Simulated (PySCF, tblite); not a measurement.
# BrF: metal-cation adducts, part 2 of 3

tblite 0.8.0 and PySCF 2.14.0. Atoms count from 0.

### 10 Harmonic vibrations (CsBrF+): PBE0-D3(BJ)/def2-SVP

The job: settings as JSON, then the geometry in Å.

```
{"job": {"xc": "PBE0", "basis": "def2-SVP", "d3": "d3bj", "grid": 2, "kind": "hessian"}, "charge": 1, "multiplicity": 1}
F     -1.174539     0.069793    -0.051770
Br     0.481011     0.769171    -0.085902
Cs    -3.969975    -0.542400    -0.055792
```

What it wrote:

```text
coarse grid: 21496 points
cycle   1  E = -2693.0961204347  dE = -4.069e+00  |g| = 5.329e-01  |ddm| = 2.391e+00
cycle   2  E = -2692.9764639215  dE =  1.197e-01  |g| = 9.812e-01  |ddm| = 1.156e+00
cycle   3  E = -2693.1543538517  dE = -1.779e-01  |g| = 7.279e-02  |ddm| = 6.780e-01
cycle   4  E = -2693.1553382484  dE = -9.844e-04  |g| = 2.096e-02  |ddm| = 8.884e-02
cycle   5  E = -2693.1554004725  dE = -6.222e-05  |g| = 3.239e-03  |ddm| = 1.750e-02
cycle   6  E = -2693.1554017675  dE = -1.295e-06  |g| = 4.720e-04  |ddm| = 3.402e-03
final grid: 40088 points
cycle   7  E = -2693.1553098851  dE = -8.380e-07  |g| = 4.987e-04  |ddm| = 1.417e-03
cycle   8  E = -2693.1553097836  dE =  1.015e-07  |g| = 9.032e-04  |ddm| = 1.023e-03
cycle   9  E = -2693.1553099379  dE = -1.543e-07  |g| = 3.124e-05  |ddm| = 6.005e-04
cycle  10  E = -2693.1553099381  dE = -1.846e-10  |g| = 1.543e-05  |ddm| = 5.445e-05
cycle  11  E = -2693.1553099382  dE = -5.184e-11  |g| = 3.197e-06  |ddm| = 1.601e-05
converged SCF energy = -2693.1553099382

mode    cm-1
  1      35.8
  2      82.7
  3     662.5
ZPE 4.671  H(298)-E 19.213  G(298)-E -74.272 kJ/mol  S 313.55 J/(mol K)
```

Run time: 18 s. Hardware: 1 thread of Arm Neoverse V1, shared host; peak memory 0.8 GiB.

Zero-point energy 4.67 kJ/mol (xTB gave 3.61).

### 11 Single point (CsBrF+): wB97X-D3(BJ)/def2-TZVP

Geometry: PBE0-D3(BJ)/def2-SVP.

The job: settings as JSON, then the geometry in Å.

```
{"job": {"kind": "sp", "xc": "wB97X", "basis": "def2-TZVP", "d3": "d3bj", "grid": 2}, "charge": 1, "multiplicity": 1}
F     -1.174539     0.069793    -0.051770
Br     0.481011     0.769171    -0.085902
Cs    -3.969975    -0.542400    -0.055792
```

What it wrote:

```text
coarse grid: 21496 points
cycle   1  E = -2693.8788722331  dE = -4.203e+00  |g| = 5.926e-01  |ddm| = 2.263e+00
cycle   2  E = -2693.8797594498  dE = -8.872e-04  |g| = 6.183e-01  |ddm| = 6.534e-01
cycle   3  E = -2693.9276798336  dE = -4.792e-02  |g| = 1.053e-01  |ddm| = 2.937e-01
cycle   4  E = -2693.9291736296  dE = -1.494e-03  |g| = 2.395e-02  |ddm| = 5.326e-02
cycle   5  E = -2693.9292467311  dE = -7.310e-05  |g| = 4.265e-03  |ddm| = 1.342e-02
cycle   6  E = -2693.9292509775  dE = -4.246e-06  |g| = 9.336e-04  |ddm| = 3.649e-03
final grid: 40088 points
cycle   7  E = -2693.9289324183  dE = -5.237e-06  |g| = 7.657e-04  |ddm| = 2.735e-03
cycle   8  E = -2693.9289325192  dE = -1.009e-07  |g| = 6.714e-04  |ddm| = 8.014e-04
cycle   9  E = -2693.9289325841  dE = -6.489e-08  |g| = 1.847e-04  |ddm| = 3.356e-04
cycle  10  E = -2693.9289325963  dE = -1.228e-08  |g| = 4.873e-05  |ddm| = 1.994e-04
cycle  11  E = -2693.9289325978  dE = -1.476e-09  |g| = 1.860e-05  |ddm| = 8.217e-05
converged SCF energy = -2693.9289325978
```

Wall time 3.6 s (1 thread of Arm Neoverse V1, shared host).

### 12 Single point (Cs+): wB97X-D3(BJ)/def2-TZVP

Geometry: atom.

The job: settings as JSON, then the geometry in Å.

```
{"job": {"kind": "sp", "xc": "wB97X", "basis": "def2-TZVP", "d3": "d3bj", "grid": 2}, "charge": 1, "multiplicity": 1}
Cs     0.000000     0.000000     0.000000
```

What it wrote:

```text
coarse grid: 8864 points
cycle   1  E = -20.0151572648  dE = -3.221e+00  |g| = 1.939e-01  |ddm| = 1.752e+00
cycle   2  E = -20.0203455839  dE = -5.188e-03  |g| = 9.600e-03  |ddm| = 3.089e-01
cycle   3  E = -20.0203618855  dE = -1.630e-05  |g| = 7.616e-04  |ddm| = 3.305e-02
cycle   4  E = -20.0203621460  dE = -2.605e-07  |g| = 1.088e-04  |ddm| = 3.102e-03
final grid: 15416 points
cycle   5  E = -20.0203699919  dE = -1.931e-09  |g| = 1.116e-05  |ddm| = 2.479e-04
converged SCF energy = -20.0203699919
```

It took 0.14 s on 1 thread of Arm Neoverse V1, shared host.

### 13 Geometry optimisation with GFN2-xTB

This step treats CuBrF+, `FBr.[Cu+]`.

The job: settings as JSON, then the geometry in Å.

```
{"job": {"kind": "relax", "xc": "GFN2-xTB", "basis": "xTB"}, "charge": 1, "multiplicity": 1}
F      0.904800    -0.010200    -0.013000
Br    -0.893800     0.015300    -0.043600
Cu    -3.502600     0.201500    -0.100100
```

What it wrote:

```text
step      E/eV     max force
  0    -330.66645    0.317
  1    -330.66896    0.257
  2    -330.68226    0.568
  3    -330.69201    0.766
  4    -330.78712    1.901
  5    -330.68056    0.777
  6    -330.66122    0.244
  7    -330.66846    0.433
  8    -330.67098    0.467
  9    -330.63568    0.335
 10    -330.67413    0.332
 11    -330.67071    0.705
 12    -330.68379    0.228
 13    -330.68560    0.112
 14    -330.68478    0.039
 15    -330.68404    0.077
 16    -330.68125    0.269
 17    -330.68432    0.094
 18    -330.68440    0.091
 19    -330.63202    1.126
 20    -330.68360    0.158
 21    -330.68536    0.130
 22    -330.68471    0.055
 23    -330.59735    2.239
 24    -330.68492    0.077
 25    -330.68490    0.089
 26    -330.68492    0.077
 27    -330.68492    0.076
 28    -330.68498    0.072
 29    -330.68512    0.075
 30    -330.68614    0.125
 31    -330.67594    1.021
 32    -330.69025    0.273
 33    -330.69294    0.371
 34    -330.68702    0.837
 35    -330.69589    0.456
 36    -330.69715    0.482
 37    -330.70127    0.661
 38    -330.70657    0.542
 39    -330.71785    0.439
 40    -330.78576    1.101
 41    -330.97353    1.817
 42    -330.72756    1.766
 43    -330.99269    2.008
 44    -331.06664    0.598
 45    -330.97214    1.067
 46    -331.16774    0.576
 47    -331.24640    1.316
 48    -331.34971    0.958
 49    -331.36489    0.871
 50    -331.38920    0.516
 51    -331.40217    0.424
 52    -331.42633    0.074
 53    -331.42734    0.026
 54    -331.42739    0.015
 55    -331.42740    0.003
```

Along the way: (not every step is listed) (the energy doesn't fall at every step)

```csv
step,energy from step 0 (eV),largest force (eV/Å)
0,0.0000,0.3175
1,-0.0025,0.2566
2,-0.0158,0.5679
3,-0.0256,0.7663
4,-0.1207,1.9011
5,-0.0141,0.7773
6,0.0052,0.2436
7,-0.0020,0.4335
8,-0.0045,0.4666
12,-0.0173,0.2283
16,-0.0148,0.2691
20,-0.0172,0.1581
24,-0.0185,0.0771
28,-0.0185,0.0722
32,-0.0238,0.2726
36,-0.0307,0.4819
40,-0.1193,1.1015
44,-0.4002,0.5976
48,-0.6833,0.9575
50,-0.7228,0.5164
51,-0.7357,0.4242
52,-0.7599,0.0739
53,-0.7609,0.0255
54,-0.7609,0.0150
55,-0.7609,0.0032
```

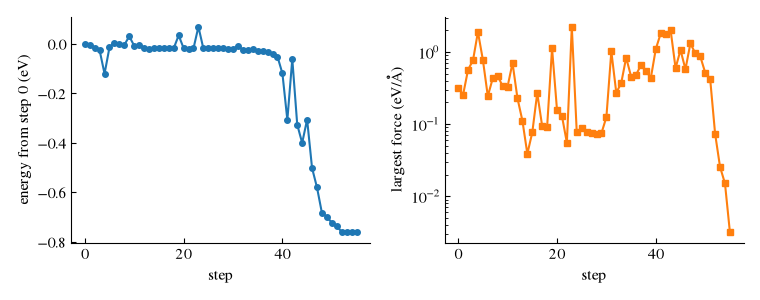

Energy and largest force along the relaxation.

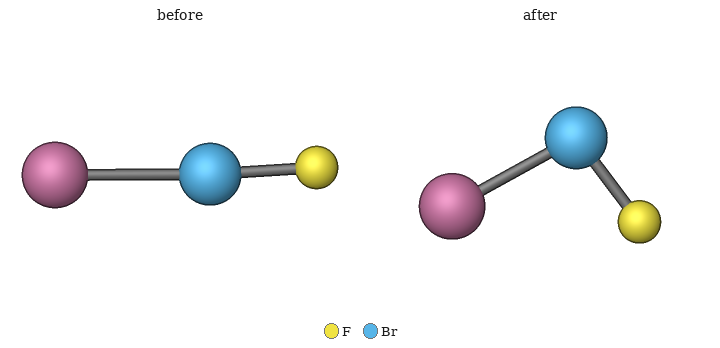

Before and after, at one scale.

Distances of close pairs at the start and the end, largest changes first:

```csv
bond,before (Å),after (Å),change (Å)
Br1–Cu2,2.616,2.390,-0.226
F0–Br1,1.799,1.775,-0.024
```

The end geometry stands in the next job.

### 14 Harmonic vibrations with GFN2-xTB

The job: settings as JSON, then the geometry in Å.

```
{"job": {"kind": "ir", "xc": "GFN2-xTB", "basis": "xTB"}, "charge": 1, "multiplicity": 1}
F      0.197677    -0.595401     0.022807
Br    -0.757000     0.895330    -0.112171
Cu    -2.932211    -0.093351    -0.067348
```

What it wrote:

```text
mode    cm-1     km/mol
  1      94.9      0.87
  2     152.7      0.82
  3     502.2    116.45
ZPE 4.485  H(298)-E 18.616  G(298)-E -73.698 kJ/mol  S 309.62 J/(mol K)
```

Which atoms move in the most intense modes:

```csv
cm⁻¹,km/mol,atoms
95,0.9,"F0 70 %, Cu2 17 %, Br1 13 %"
153,0.8,"Cu2 55 %, Br1 45 %"
502,116.5,"F0 81 %, Br1 19 %"
```

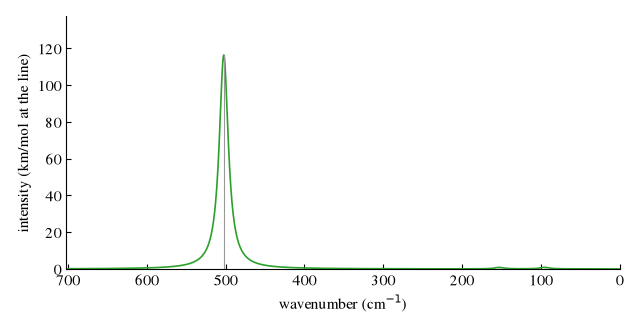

The infrared spectrum from these modes, unscaled. Lines are broadened to a width of 14 cm⁻¹ (Lorentzian).

### 15 Geometry optimisation at PBE0-D3(BJ)/def2-SVP

This step treats CuBrF+, `FBr.[Cu+]`.

The job: settings as JSON, then the geometry in Å.

```
{"job": {"xc": "PBE0", "basis": "def2-SVP", "d3": "d3bj", "grid": 1, "kind": "geom"}, "charge": 1, "multiplicity": 1}
F      0.197677    -0.595401     0.022807
Br    -0.757000     0.895330    -0.112171
Cu    -2.932211    -0.093351    -0.067348
```

What it wrote:

```text
step   0  E = -4312.90146930  max force = 0.008665
step   1  E = -4312.90162024  max force = 0.009360
step   2  E = -4312.90182250  max force = 0.001308
step   3  E = -4312.90184347  max force = 0.001283
step   4  E = -4312.90189053  max force = 0.000371
step   5  E = -4312.90189353  max force = 0.000255
optimisation converged
```

Run time: 13 s. Hardware: 1 thread of Arm Neoverse V1, shared host.

Relaxation path:

```csv
step,energy from step 0 (eV),largest force component (eV/Å)
0,0.0000,0.4456
1,-0.0041,0.4813
2,-0.0096,0.0673
3,-0.0102,0.0660
4,-0.0115,0.0191
5,-0.0115,0.0131
```

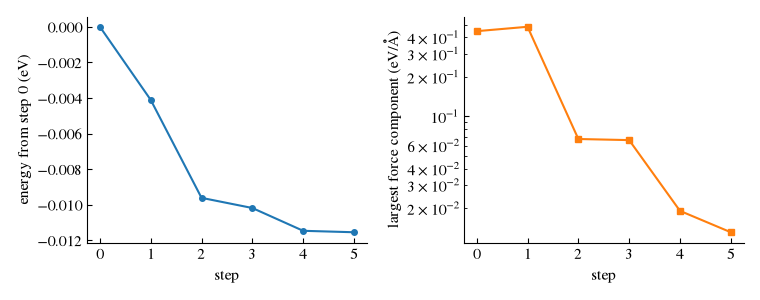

Energy and force, step by step.

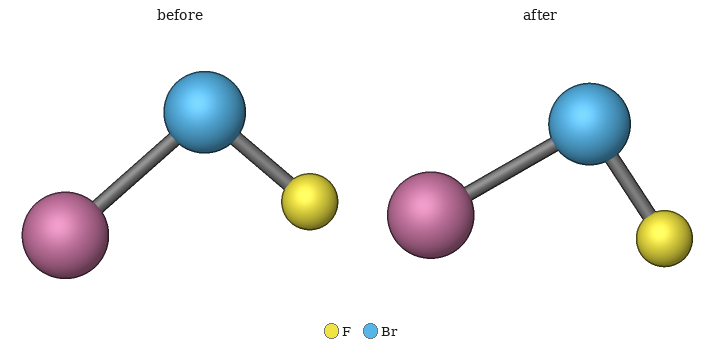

The geometry before (left) and after (right).

Close pairs (by a distance rule), those that changed most:

```csv
bond,before (Å),after (Å),change (Å)
Br1–Cu2,2.390,2.354,-0.036
F0–Br1,1.775,1.761,-0.015
```

The next job starts from the end point, and lists it.

```csv
at the end point,value
point group (found at 0.08 Å tolerance),Cs
"rotational constants (GHz, main isotopes)","11.210, 2.270, 1.887"
```

### 16 Harmonic vibrations (CuBrF+): PBE0-D3(BJ)/def2-SVP

The job: settings as JSON, then the geometry in Å.

```
{"job": {"xc": "PBE0", "basis": "def2-SVP", "d3": "d3bj", "grid": 2, "kind": "hessian"}, "charge": 1, "multiplicity": 1}
F     -0.072499    -0.881136     0.032236
Br    -0.562035     0.805194    -0.095426
Cu    -2.856965     0.282371    -0.093609
```

What it wrote:

```text
coarse grid: 20072 points
cycle   1  E = -4311.3594907281  dE =  5.934e-01  |g| = 2.923e+00  |ddm| = 2.442e+00
cycle   2  E = -4298.6427267845  dE =  1.272e+01  |g| = 5.505e+00  |ddm| = 7.022e+00
cycle   3  E = -4311.8292495165  dE = -1.319e+01  |g| = 2.365e+00  |ddm| = 6.763e+00
cycle   4  E = -4312.8741272891  dE = -1.045e+00  |g| = 3.591e-01  |ddm| = 1.657e+00
cycle   5  E = -4312.8845368672  dE = -1.041e-02  |g| = 2.642e-01  |ddm| = 7.525e-01
cycle   6  E = -4312.8964353840  dE = -1.190e-02  |g| = 1.649e-01  |ddm| = 3.340e-01
cycle   7  E = -4312.9006829717  dE = -4.248e-03  |g| = 7.467e-02  |ddm| = 9.328e-02
cycle   8  E = -4312.9018763606  dE = -1.193e-03  |g| = 6.513e-03  |ddm| = 7.417e-02
cycle   9  E = -4312.9018924324  dE = -1.607e-05  |g| = 1.620e-03  |ddm| = 1.298e-02
cycle  10  E = -4312.9018934646  dE = -1.032e-06  |g| = 3.229e-04  |ddm| = 2.670e-03
final grid: 37720 points
cycle  11  E = -4312.9018265993  dE = -1.119e-07  |g| = 2.817e-04  |ddm| = 9.426e-04
cycle  12  E = -4312.9018265950  dE =  4.331e-09  |g| = 3.812e-04  |ddm| = 5.019e-04
cycle  13  E = -4312.9018266177  dE = -2.266e-08  |g| = 8.253e-05  |ddm| = 2.783e-04
cycle  14  E = -4312.9018266193  dE = -1.615e-09  |g| = 1.092e-05  |ddm| = 7.856e-05
cycle  15  E = -4312.9018266195  dE = -1.846e-10  |g| = 4.897e-06  |ddm| = 6.209e-05
cycle  16  E = -4312.9018266195  dE = -2.638e-11  |g| = 2.079e-06  |ddm| = 1.388e-05
converged SCF energy = -4312.9018266195

mode    cm-1
  1      92.4
  2     203.0
  3     685.3
ZPE 5.866  H(298)-E 19.520  G(298)-E -71.692 kJ/mol  S 305.93 J/(mol K)
```

Wall time 28 s (1 thread of Arm Neoverse V1, shared host); peak memory 0.88 GiB.

Zero-point energy 5.87 kJ/mol (xTB gave 4.49).

### 17 Single point (CuBrF+): wB97X-D3(BJ)/def2-TZVP

Geometry: PBE0-D3(BJ)/def2-SVP.

The job: settings as JSON, then the geometry in Å.

```
{"job": {"kind": "sp", "xc": "wB97X", "basis": "def2-TZVP", "d3": "d3bj", "grid": 2}, "charge": 1, "multiplicity": 1}
F     -0.072499    -0.881136     0.032236
Br    -0.562035     0.805194    -0.095426
Cu    -2.856965     0.282371    -0.093609
```

What it wrote:

```text
coarse grid: 20072 points
cycle   1  E = -4312.9706154053  dE =  1.238e-01  |g| = 3.347e+00  |ddm| = 1.952e+00
cycle   2  E = -4308.3277175484  dE =  4.643e+00  |g| = 6.599e+00  |ddm| = 4.564e+00
cycle   3  E = -4313.8154914964  dE = -5.488e+00  |g| = 1.479e+00  |ddm| = 4.134e+00
cycle   4  E = -4314.0510669676  dE = -2.356e-01  |g| = 6.040e-01  |ddm| = 7.577e-01
cycle   5  E = -4314.0983162320  dE = -4.725e-02  |g| = 1.768e-01  |ddm| = 2.181e-01
cycle   6  E = -4314.1034758170  dE = -5.160e-03  |g| = 6.604e-02  |ddm| = 1.019e-01
cycle   7  E = -4314.1046319273  dE = -1.156e-03  |g| = 1.191e-02  |ddm| = 6.436e-02
cycle   8  E = -4314.1047692437  dE = -1.373e-04  |g| = 4.732e-03  |ddm| = 2.762e-02
cycle   9  E = -4314.1047969070  dE = -2.766e-05  |g| = 2.008e-03  |ddm| = 1.323e-02
cycle  10  E = -4314.1048007370  dE = -3.830e-06  |g| = 6.385e-04  |ddm| = 5.979e-03
final grid: 37720 points
cycle  11  E = -4314.1047990147  dE = -3.072e-07  |g| = 8.417e-04  |ddm| = 1.273e-03
cycle  12  E = -4314.1047989632  dE =  5.145e-08  |g| = 1.592e-03  |ddm| = 9.508e-04
cycle  13  E = -4314.1047991771  dE = -2.139e-07  |g| = 1.750e-04  |ddm| = 4.126e-04
cycle  14  E = -4314.1047991967  dE = -1.954e-08  |g| = 1.378e-04  |ddm| = 2.562e-04
cycle  15  E = -4314.1047992191  dE = -2.248e-08  |g| = 3.220e-05  |ddm| = 5.310e-04
cycle  16  E = -4314.1047992210  dE = -1.833e-09  |g| = 1.175e-05  |ddm| = 1.550e-04
converged SCF energy = -4314.1047992210
```

It took 3.8 s on 1 thread of Arm Neoverse V1, shared host.

[end of part 2 of 3]
